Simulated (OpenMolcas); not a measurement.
# Single-point calculation of C$_{4}$H$_{8}$S (part 1 of 4)

System: C$_{4}$H$_{8}$S (tetrahydrothiophene).
Method: MC-PDFT (tPBE)/6-31G* (OpenMolcas 26.06).

A bond length was changed on purpose from its optimised value.

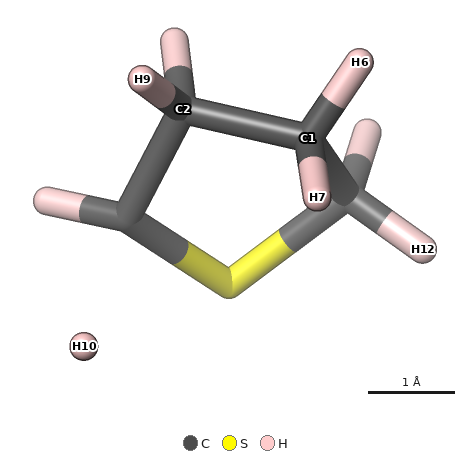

Figure 1. The structure (stick view, seen at a tilt; atoms are numbered from 1 in the order of the input). Sticks are drawn by distance; a stretched bond gets none, so the picture shows separate pieces. Bond lengths as drawn: C–C 1.52 Å, C–H 1.09 Å and C–S 1.82 Å.

## Input file
```
&gateway
  baslib
  $CurrDir
  coord
  13
  angstrom
  C       -1.569853       0.293700       0.334391
  C       -1.069363      -1.099620       0.680201
  C       -0.117023      -1.500510      -0.434929
  S       -0.840183      -0.846400      -1.974549
  C       -2.027473       0.235790      -1.114159
  H       -2.379783       0.618820       0.992961
  H       -0.751133       1.013150       0.433271
  H       -1.913243      -1.795730       0.711561
  H       -0.574533      -1.132660       1.654601
  H        2.059810      -0.536820      -0.108390
  H       -0.006143      -2.581630      -0.523639
  H       -2.029673       1.215370      -1.593109
  H       -3.029533      -0.191150      -1.195509
  basis
  6-31Gs
  group
  NoSym

&seward

&rasscf
  fileorb
  $CurrDir/step2.RasOrb
  spin
  1
  nactel
  8 0 0
  inactive
  20
  ras2
  8
  orblisting
  Few

&mcpdft
  ksdft
  T:PBE
```

Hardware: 1 thread of Arm Neoverse V2, 24 GiB of memory available, shared host.

Launch command:
```bash
export MOLCAS_MEM=1860
pymolcas step7.inp > step7.log
```

## What the program printed
```
--- Start Module: gateway ---

                                              &GATEWAY

                       available to each process: 1.9 GB of memory, 1 thread

 Basis Set     1 Label: C.6-31GS
 Basis set is read from library:.
 basistype.tbl is not found

 Basis Set     2 Label: S.6-31GS
 Basis set is read from library:.
 basistype.tbl is not found

 Basis Set     3 Label: C.6-31GS
 Basis set is read from library:.
 basistype.tbl is not found

 Basis Set     4 Label: H.6-31GS
 Basis set is read from library:.
 basistype.tbl is not found

++    Symmetry information:
      ---------------------

                    Character Table for C1

                             E
                    a        1  x, y, xy, Rz, z, xz, Ry, yz, Rx, I
--

++    Basis set information:
      ----------------------

      Basis set label: C.6-31GS.........

      Electronic valence basis set:
      ------------------
      Associated Effective Charge   6.000000 au
      Associated Actual Charge      6.000000 au
      Nuclear Model: Point charge

      Shell  nPrim  nBasis  Cartesian Spherical Contaminant
         s      10       3        X
         p       4       2        X
         d       1       1                 X

      Basis set label: S.6-31GS.........

      Electronic valence basis set:
      ------------------
      Associated Effective Charge  16.000000 au
      Associated Actual Charge     16.000000 au
      Nuclear Model: Point charge

      Shell  nPrim  nBasis  Cartesian Spherical Contaminant
         s      16       4        X
         p      10       3        X
         d       1       1                 X

      Basis set label: C.6-31GS.........

      Electronic valence basis set:
      ------------------
      Associated Effective Charge   6.000000 au
      Associated Actual Charge      6.000000 au
      Nuclear Model: Point charge

      Shell  nPrim  nBasis  Cartesian Spherical Contaminant
         s      10       3        X
         p       4       2        X
         d       1       1                 X

      Basis set label: H.6-31GS.........

      Electronic valence basis set:
      ------------------
      Associated Effective Charge   1.000000 au
      Associated Actual Charge      1.000000 au
      Nuclear Model: Point charge

      Shell  nPrim  nBasis  Cartesian Spherical Contaminant
         s       4       2        X
--

++    Molecular structure info:
      -------------------------

                    ************************************************
                    **** Cartesian Coordinates / bohr, angstrom ****
                    ************************************************

     Center  Label                x              y              z                     x              y              z
        1      C1              -2.966592       0.555013       0.631907             -1.569853       0.293700       0.334391
        2      C2              -2.020803      -2.077981       1.285394             -1.069363      -1.099620       0.680201
        3      C3              -0.221141      -2.835553      -0.821897             -0.117023      -1.500510      -0.434929
        4      S4              -1.587716      -1.599464      -3.731357             -0.840183      -0.846400      -1.974549
        5      C5              -3.831369       0.445579      -2.105455             -2.027473       0.235790      -1.114159
        6      H6              -4.497138       1.169400       1.876424             -2.379783       0.618820       0.992961
        7      H7              -1.419436       1.914576       0.818764             -0.751133       1.013150       0.433271
        8      H8              -3.615505      -3.393438       1.344655             -1.913243      -1.795730       0.711561
        9      H9              -1.085710      -2.140417       3.126743             -0.574533      -1.132660       1.654601
       10      H10              3.892477      -1.014443      -0.204827              2.059810      -0.536820      -0.108390
       11      H11             -0.011609      -4.878574      -0.989534             -0.006143      -2.581630      -0.523639
       12      H12             -3.835526       2.296716      -3.010540             -2.029673       1.215370      -1.593109
       13      H13             -5.724988      -0.361221      -2.259185             -3.029533      -0.191150      -1.195509

                    ***************************************
                    *    InterNuclear Distances / bohr    *
                    ***************************************

               1 C1            2 C2            3 C3            4 S4            5 C5            6 H6
    1 C1       0.000000
    2 C2       2.873015        0.000000
    3 C3       4.598585        2.872868        0.000000
    4 S4       5.057781        5.058095        3.443893        0.000000
    5 C5       2.872798        4.598299        5.044511        3.443796        0.000000
    6 H6       2.066123        4.126383        6.450173        6.897721        4.101528        0.000000
    7 H7       2.068096        4.064467        5.166372        5.751556        4.065271        3.338590
    8 H8       4.064401        2.068094        4.065328        5.752927        5.166034        4.677558
    9 H9       4.126410        2.066123        4.101518        6.897693        6.449954        4.914878
   10 H10      7.085912        6.190214        4.540823        6.543025        8.087140        8.915516
   11 H11      6.394127        4.129828        2.060568        4.555685        6.646988        8.056779
   12 H12      4.129891        6.394235        6.647866        4.555486        2.060560        5.058754
   13 H13      4.099591        5.406688        6.203260        4.562626        2.064062        4.577519

               7 H7            8 H8            9 H9           10 H10          11 H11          12 H12
    7 H7       0.000000
    8 H8       5.768388        0.000000
    9 H9       4.677725        3.338527        0.000000
   10 H10      6.151691        8.026849        6.095041        0.000000
   11 H11      7.169296        4.543362        5.059143        5.548798        0.000000
   12 H12      4.543907        7.168960        8.057039        8.863285        8.378042        0.000000
   13 H13      5.761145        5.160612        7.327800        9.856100        7.393320        3.346525

              13 H13
   13 H13      0.000000

                    *******************************************
                    *    InterNuclear Distances / angstrom    *
                    *******************************************

               1 C1            2 C2            3 C3            4 S4            5 C5            6 H6
    1 C1       0.000000
    2 C2       1.520334        0.000000
    3 C3       2.433466        1.520256        0.000000
    4 S4       2.676462        2.676629        1.822430        0.000000
    5 C5       1.520219        2.433315        2.669440        1.822379        0.000000
    6 H6       1.093345        2.183588        3.413285        3.650117        2.170435        0.000000
    7 H7       1.094389        2.150824        2.733926        3.043592        2.151249        1.766706
    8 H8       2.150789        1.094388        2.151279        3.044318        2.733748        2.475257
    9 H9       2.183602        1.093345        2.170430        3.650102        3.413169        2.600842
   10 H10      3.749703        3.275720        2.402900        3.462419        4.279530        4.717888
   11 H11      3.383626        2.185411        1.090406        2.410765        3.517434        4.263464
   12 H12      2.185444        3.383683        3.517899        2.410659        1.090401        2.676977
   13 H13      2.169410        2.861096        3.282624        2.414438        1.092254        2.422319

               7 H7            8 H8            9 H9           10 H10          11 H11          12 H12
    7 H7       0.000000
    8 H8       3.052499        0.000000
    9 H9       2.475345        1.766672        0.000000
   10 H10      3.255335        4.247626        3.225357        0.000000
   11 H11      3.793828        2.404244        2.677183        2.936297        0.000000
   12 H12      2.404532        3.793650        4.263601        4.690249        4.433469        0.000000
   13 H13      3.048667        2.730878        3.877705        5.215623        3.912377        1.770905

              13 H13
   13 H13      0.000000

                    **************************************
                    *    Valence Bond Angles / degree    *
                    **************************************
                          Atom centers                 Phi
                      2 C2       1 C1       5 C5       106.32
                      2 C2       1 C1       6 H6       112.30
                      2 C2       1 C1       7 H7       109.61
                      5 C5       1 C1       6 H6       111.24
                      5 C5       1 C1       7 H7       109.65
                      6 H6       1 C1       7 H7       107.71
                      1 C1       2 C2       3 C3       106.32
                      1 C1       2 C2       8 H8       109.61
                      1 C1       2 C2       9 H9       112.30
                      3 C3       2 C2       8 H8       109.65
                      3 C3       2 C2       9 H9       111.24
                      8 H8       2 C2       9 H9       107.71
                      2 C2       3 C3      11 H11      112.63
                      1 C1       5 C5      12 H12      112.64
                      1 C1       5 C5      13 H13      111.22
                     12 H12      5 C5      13 H13      108.46

           ***************************************************************
           *              Valence Dihedral Angles / degree               *
           ***************************************************************
                    Atom centers                       Phi1     Phi2     Theta
           5 C5       1 C1       2 C2       8 H8        106.32   109.61   -69.05
           5 C5       1 C1       2 C2       9 H9        106.32   112.30   171.28
           6 H6       1 C1       2 C2       8 H8        112.30   109.61    52.83
           6 H6       1 C1       2 C2       9 H9        112.30   112.30   -66.85
           7 H7       1 C1       2 C2       8 H8        109.61   109.61   172.51
           7 H7       1 C1       2 C2       9 H9        109.61   112.30    52.83
           2 C2       1 C1       5 C5      12 H12       106.32   112.64  -157.06
           2 C2       1 C1       5 C5      13 H13       106.32   111.22    80.93
           6 H6       1 C1       5 C5      12 H12       111.24   112.64    80.40
           6 H6       1 C1       5 C5      13 H13       111.24   111.22   -41.61
           7 H7       1 C1       5 C5      12 H12       109.65   112.64   -38.65
           7 H7       1 C1       5 C5      13 H13       109.65   111.22  -160.65
           3 C3       2 C2       1 C1       5 C5        106.32   106.32    49.40
           3 C3       2 C2       1 C1       6 H6        106.32   112.30   171.27
           3 C3       2 C2       1 C1       7 H7        106.32   109.61   -69.04
           1 C1       2 C2       3 C3      11 H11       106.32   112.63  -157.02
           8 H8       2 C2       3 C3      11 H11       109.65   112.63   -38.60
           9 H9       2 C2       3 C3      11 H11       111.24   112.63    80.44
--

            Nuclear Potential Energy            232.54666062 au

--- Stop Module: gateway /rc=_RC_ALL_IS_WELL_ ---

--- Start Module: seward ---

                                              &SEWARD

                       available to each process: 1.9 GB of memory, 1 thread

               SEWARD will generate:
                  Multipole Moment integrals up to order  2
                  Kinetic Energy integrals
                  Nuclear Attraction integrals (point charge)
                  One-Electron Hamiltonian integrals
                  Velocity integrals
                  Orbital angular momentum around ( -1.9954  -1.1876  -1.4848 )
                  Velocity quadrupole around ( -1.9954  -1.1876  -1.4848 )
                  Two-Electron Repulsion integrals

                   Integrals are discarded if absolute value <: 1.00E-14
                   Integral cutoff threshold is set to       <: 1.00E-16

            Nuclear Potential Energy            232.54666062 au

      Basis set specifications :
      Symmetry species         a
      Basis functions           90

--- Stop Module: seward /rc=_RC_ALL_IS_WELL_ ---
--- Module seward spent 2 seconds ---

--- Start Module: rasscf ---

                                              &RASSCF

                       available to each process: 1.9 GB of memory, 1 thread

      Header of the ONEINT file:
      --------------------------

      OrdInt status: non-squared

      Cartesian coordinates in angstrom:
      -----------------------------------------------------
      No.  Label        X            Y            Z
      -----------------------------------------------------
       1   C1        -1.56985300   0.29370000   0.33439100
       2   C2        -1.06936300  -1.09962000   0.68020100
       3   C3        -0.11702300  -1.50051000  -0.43492900
       4   S4        -0.84018300  -0.84640000  -1.97454900
       5   C5        -2.02747300   0.23579000  -1.11415900
       6   H6        -2.37978300   0.61882000   0.99296100
       7   H7        -0.75113300   1.01315000   0.43327100
       8   H8        -1.91324300  -1.79573000   0.71156100
       9   H9        -0.57453300  -1.13266000   1.65460100
      10   H10        2.05981000  -0.53682000  -0.10839000
      11   H11       -0.00614300  -2.58163000  -0.52363900
      12   H12       -2.02967300   1.21537000  -1.59310900
      13   H13       -3.02953300  -0.19115000  -1.19550900
      -----------------------------------------------------
      Nuclear repulsion energy =  232.54666062

++    Wave function specifications:
      -----------------------------

      Number of closed shell electrons          40
      Number of electrons in active shells       8
      Max number of holes in RAS1 space          0
      Max nr of electrons in RAS3 space          0
      Number of inactive orbitals               20
      Number of active orbitals                  8
      Number of secondary orbitals              62
      Spin quantum number                      0.0
      State symmetry                             1
--

++    Orbital specifications:
      -----------------------
```

Run time: the OpenMolcas run behind this (13 atoms in its input) needed 9.3 s (wall time) on one thread of Arm Neoverse V2. The machine was shared with other jobs.
